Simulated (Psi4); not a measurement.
# Single-point calculation, with input and output: CClFGeN (part 1 of 2)

The run: single-point calculation of CClFGeN, multiplicity 2. Method and program: MP2/def2-SVP, UHF (Psi4 1.11).

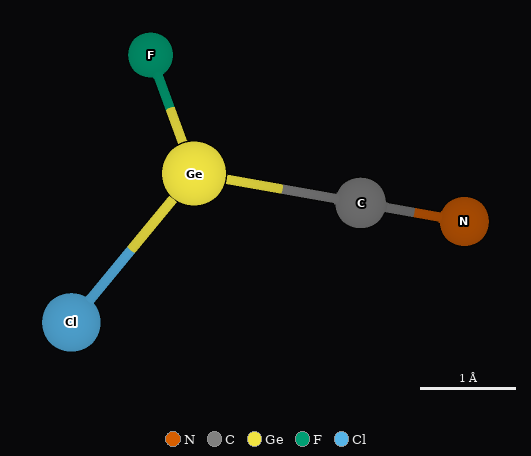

The input geometry (ball-and-stick view, seen on its broad side). Sticks mark near contacts. Bond lengths as drawn: Cl–Ge 2.13 Å, C–Ge 1.93 Å, C–N 1.15 Å and F–Ge 1.47 Å.

### The input (cclfgen.inp)
```
memory 1.6 GB

molecule {
  0 2
  N      1.74037351    -2.65209834     2.92529604
  C      0.75374750    -1.56002561     1.31959575
  Ge    -0.58965880     0.10709078    -1.62969981
  F     -3.25429736    -0.64817606    -1.72607584
  Cl    -0.43715790     4.08099585    -1.03556992
  units au
  symmetry c1
}

set {
  basis           def2-SVP
  reference       uhf
  num_frozen_docc 17
}

set reference uhf
set stability_analysis follow
set max_attempts 5
energy('scf')
set stability_analysis none
set guess read
set guess_mix false

E, wfn = energy('mp2', return_wfn=True)
```

Run as:
```bash
psi4 -i cclfgen.inp -o cclfgen.out -n 1
```

### Log
```
Psi4 1.11 release

   => Loading Basis Set <=

    Name: DEF2-SVP
    Role: ORBITAL
    Keyword: BASIS

         ---------------------------------------------------------
                                   SCF
                              UHF Reference
                        1 Threads,   1525 MiB Core
         ---------------------------------------------------------

  ==> Geometry <==

    Molecular point group: c1
    Full point group: C1

    Geometry (in Bohr), charge = 0, multiplicity = 2:

       Center              X                  Y                   Z               Mass
    ------------   -----------------  -----------------  -----------------  -----------------
         N            2.307565869951    -3.187877563880     3.787438611423    14.003074004430
         C            1.320939859951    -2.095804833880     2.181738321423    12.000000000000
         GE          -0.022466440049    -0.428688443880    -0.767557238577    73.921177761000
         F           -2.687105000049    -1.183955283880    -0.863933268577    18.998403162730
         CL           0.130034459951     3.545216626120    -0.173427348577    34.968852682000

  Running in c1 symmetry.

  Rotational constants: A =      0.14203  B =      0.07020  C =      0.05153 [cm^-1]
  Rotational constants: A =   4257.94529  B =   2104.40310  C =   1544.90617 [MHz]
  Nuclear repulsion =  427.755951643930700

  Charge       = 0
  Multiplicity = 2
  Electrons    = 71
  Nalpha       = 36
  Nbeta        = 35

  ==> Algorithm <==

  SCF Algorithm Type is DF.
  DIIS enabled.
  MOM disabled.
  Fractional occupation disabled.
  Guess Type is SAD.
  Energy threshold   = 1.00e-06
  Density threshold  = 1.00e-06
  Integral threshold = 1.00e-12

  ==> Primary Basis <==

  Basis Set: DEF2-SVP
    Blend: DEF2-SVP
    Number of shells: 38
    Number of basis functions: 92
    Number of Cartesian functions: 99
    Spherical Harmonics?: true
    Max angular momentum: 2

   => Loading Basis Set <=

    Name: (DEF2-SVP AUX)
    Role: JKFIT
    Keyword: DF_BASIS_SCF

  ==> Integral Setup <==

  DFHelper Memory: AOs need 0.043 GiB; user supplied 1.118 GiB.
  SCF_SUBTYPE=INCORE selected. In-core MEM_DF algorithm will be used.
  Using in-core AOs.

  ==> MemDFJK: Density-Fitted J/K Matrices <==

    J tasked:                   Yes
    K tasked:                   Yes
    wK tasked:                   No
    Memory [MiB]:              1144
    Algorithm:                 Core
    Schwarz Cutoff:           1E-12
    Mask sparsity (%):       3.8516
    Fitting Condition:        1E-10

   => Auxiliary Basis Set <=

  Basis Set: (DEF2-SVP AUX)
    Blend: DEF2-UNIVERSAL-JKFIT
    Number of shells: 173
    Number of basis functions: 623
    Number of Cartesian functions: 801
    Spherical Harmonics?: true
    Max angular momentum: 5

  Minimum eigenvalue in the overlap matrix is 4.0791298772E-03.
  Reciprocal condition number of the overlap matrix is 1.0540610401E-03.
    Using symmetric orthogonalization.

  ==> Pre-Iterations <==

  SCF Guess: Superposition of Atomic Densities via on-the-fly atomic UHF (no occupation information).

   -------------------------
    Irrep   Nso     Nmo
   -------------------------
     A         92      92
   -------------------------
    Total      92      92
   -------------------------

  ==> Iterations <==

                           Total Energy        Delta E     RMS |[F,P]|

   @DF-UHF iter SAD: -2721.74410065677012   -2.72174e+03   0.00000e+00
   @DF-UHF iter   1: -2725.06338080994692   -3.31928e+00   2.24264e-02 ADIIS/DIIS
   @DF-UHF iter   2: -2725.63148204814979   -5.68101e-01   1.68081e-02 ADIIS/DIIS
   @DF-UHF iter   3: -2726.03226581247736   -4.00784e-01   1.05374e-03 ADIIS/DIIS
   @DF-UHF iter   4: -2726.03806104104524   -5.79523e-03   4.26785e-04 ADIIS/DIIS
   @DF-UHF iter   5: -2726.03909406435378   -1.03302e-03   1.59113e-04 ADIIS/DIIS
   @DF-UHF iter   6: -2726.03949557186888   -4.01508e-04   6.90729e-05 DIIS
   @DF-UHF iter   7: -2726.03956661334223   -7.10415e-05   3.34694e-05 DIIS
   @DF-UHF iter   8: -2726.03958743320891   -2.08199e-05   1.58242e-05 DIIS
   @DF-UHF iter   9: -2726.03959299923008   -5.56602e-06   9.45861e-06 DIIS
   @DF-UHF iter  10: -2726.03959536609364   -2.36686e-06   7.05145e-06 DIIS
   @DF-UHF iter  11: -2726.03959755195820   -2.18586e-06   5.58193e-06 DIIS
   @DF-UHF iter  12: -2726.03959971941413   -2.16746e-06   4.31941e-06 DIIS
   @DF-UHF iter  13: -2726.03960121763157   -1.49822e-06   3.55278e-06 DIIS
   @DF-UHF iter  14: -2726.03960212594257   -9.08311e-07   3.18410e-06 DIIS
   @DF-UHF iter  15: -2726.03960310478351   -9.78841e-07   2.77756e-06 DIIS
   @DF-UHF iter  16: -2726.03960435432282   -1.24954e-06   2.18938e-06 DIIS
   @DF-UHF iter  17: -2726.03960527399568   -9.19673e-07   1.58204e-06 DIIS
   @DF-UHF iter  18: -2726.03960574659959   -4.72604e-07   9.50645e-07 DIIS
  Energy and wave function converged.

    Wavefunction stable under totally symmetric rotations.
    Lowest totally symmetric eigenvalue: 0.019503
    Lowest UHF->UHF stability eigenvalues:
       A 0.019503

    Stability analysis over.

  ==> Post-Iterations <==

   @Spin Contamination Metric:   7.876454074E-03
   @S^2 Expected:                7.500000000E-01
   @S^2 Observed:                7.578764541E-01
   @S   Expected:                5.000000000E-01
   @S   Observed:                5.000000000E-01

    Orbital Energies [Eh]
    ---------------------

    Alpha Occupied:

       1A   -405.302216     2A   -104.816822     3A    -52.229087
       4A    -46.331224     5A    -46.329289     6A    -46.328199
       7A    -26.342783     8A    -15.606930     9A    -11.281809
      10A    -10.580615    11A     -8.057015    12A     -8.052276
      13A     -8.051849    14A     -7.300961    15A     -5.281488
      16A     -5.278165    17A     -5.274774    18A     -1.823028
      19A     -1.754681    20A     -1.752945    21A     -1.748554
      22A     -1.747663    23A     -1.618144    24A     -1.230636
      25A     -1.122015    26A     -0.865257    27A     -0.780649
      28A     -0.764068    29A     -0.719366    30A     -0.605316
      31A     -0.563659    32A     -0.522156    33A     -0.505938
      34A     -0.497955    35A     -0.487581    36A     -0.401548

    Alpha Virtual:

      37A      0.090126    38A      0.102816    39A      0.190958
      40A      0.205973    41A      0.235023    42A      0.255319
      43A      0.345872    44A      0.409411    45A      0.491056
      46A      0.570423    47A      0.592814    48A      0.599503
      49A      0.645868    50A      0.730456    51A      0.741378
      52A      0.754407    53A      0.806690    54A      0.860688
      55A      0.906941    56A      0.928065    57A      1.022401
      58A      1.045094    59A      1.053730    60A      1.069379
      61A      1.113078    62A      1.133859    63A      1.157038
      64A      1.211798    65A      1.217121    66A      1.231153
      67A      1.401197    68A      1.507400    69A      1.546661
      70A      1.587080    71A      1.630915    72A      1.884768
      73A      1.890591    74A      1.945887    75A      1.979858
      76A      2.036786    77A      2.566630    78A      2.570656
      79A      2.616416    80A      2.646404    81A      2.712869
      82A      2.765730    83A      2.784044    84A      3.043333
      85A      3.206130    86A      3.214436    87A      3.384305
      88A      3.399374    89A      3.510079    90A      3.527898
      91A      3.700925    92A      4.311994

    Beta Occupied:

       1A   -405.299239     2A   -104.815201     3A    -52.226788
       4A    -46.328917     5A    -46.328216     6A    -46.326782
       7A    -26.338780     8A    -15.603777     9A    -11.279961
      10A    -10.578882    11A     -8.052583    12A     -8.050977
      13A     -8.049428    14A     -7.293481    15A     -5.278181
      16A     -5.273651    17A     -5.267459    18A     -1.818300
      19A     -1.753681    20A     -1.748511    21A     -1.744886
      22A     -1.743766    23A     -1.609871    24A     -1.222990
      25A     -1.108367    26A     -0.843939    27A     -0.767381
      28A     -0.746266    29A     -0.700615    30A     -0.586337
      31A     -0.545035    32A     -0.505001    33A     -0.500593
      34A     -0.488662    35A     -0.483071

    Beta Virtual:

      36A     -0.013780    37A      0.109611    38A      0.132106
      39A      0.203730    40A      0.226073    41A      0.256195
      42A      0.274060    43A      0.368529    44A      0.451571
      45A      0.512815    46A      0.584964    47A      0.623746
      48A      0.633528    49A      0.664599    50A      0.739806
      51A      0.743173    52A      0.762355    53A      0.813826
      54A      0.863604    55A      0.914604    56A      0.938070
      57A      1.028803    58A      1.048367    59A      1.065054
      60A      1.079076    61A      1.123792    62A      1.141165
      63A      1.171266    64A      1.214310    65A      1.226031
      66A      1.234847    67A      1.408003    68A      1.514776
      69A      1.553390    70A      1.594729    71A      1.634444
      72A      1.884031    73A      1.890343    74A      1.950747
      75A      1.986133    76A      2.040981    77A      2.574808
      78A      2.578997    79A      2.626030    80A      2.662263
      81A      2.722909    82A      2.777194    83A      2.798509
      84A      3.050315    85A      3.209010    86A      3.219714
      87A      3.388841    88A      3.404726    89A      3.518198
      90A      3.532012    91A      3.704448    92A      4.318611

    Final Occupation by Irrep:
              A
    DOCC [    35 ]
    SOCC [     1 ]
    NA   [    36 ]
    NB   [    35 ]

  @DF-UHF Final Energy: -2726.03960574659959

   => Energetics <=

    Nuclear Repulsion Energy =            427.7559516439307004
    One-Electron Energy =               -4644.3246898348334071
    Two-Electron Energy =                1490.5291324443035137
    Total Energy =                      -2726.0396057465995909

  UHF NO Occupations:
  HONO-2 :   34  A 1.9989729
  HONO-1 :   35  A 1.9976231
  HONO-0 :   36  A 1.0000000
  LUNO+0 :   37  A 0.0023769
  LUNO+1 :   38  A 0.0010271
  LUNO+2 :   39  A 0.0002145
  LUNO+3 :   40  A 0.0001049

Computation Completed

Properties will be evaluated at   0.000000,   0.000000,   0.000000 [a0]

Properties computed using the SCF density matrix

 Multipole Moments:

 ------------------------------------------------------------------------------------
     Multipole            Electronic (a.u.)      Nuclear  (a.u.)        Total (a.u.)
 ------------------------------------------------------------------------------------

 L = 1.  Multiply by 2.5417464519 to convert [e a0] to [Debye]
 Dipole X            :         -1.5794874            1.3863150           -0.1931724
 Dipole Y            :         -0.8573946            1.0050829            0.1476883
 Dipole Z            :         -5.5329393            4.3170042           -1.2159351
 Magnitude           :                                                    1.2400103

 ------------------------------------------------------------------------------------

	total time  =          5 seconds =       0.08 minutes

    SCF Algorithm Type (re)set to DF.

   => Loading Basis Set <=

    Name: DEF2-SVP
    Role: ORBITAL
    Keyword: BASIS

         ---------------------------------------------------------
                                   SCF
                              UHF Reference
                        1 Threads,   1525 MiB Core
         ---------------------------------------------------------

  ==> Geometry <==

    Molecular point group: c1
    Full point group: C1

    Geometry (in Bohr), charge = 0, multiplicity = 2:
```

Timing: the Psi4 run behind this (5 atoms in its input) took 8.7 s on one thread of Intel Xeon Platinum 8259CL (Skylake/Cascade Lake). The host was shared with other jobs.
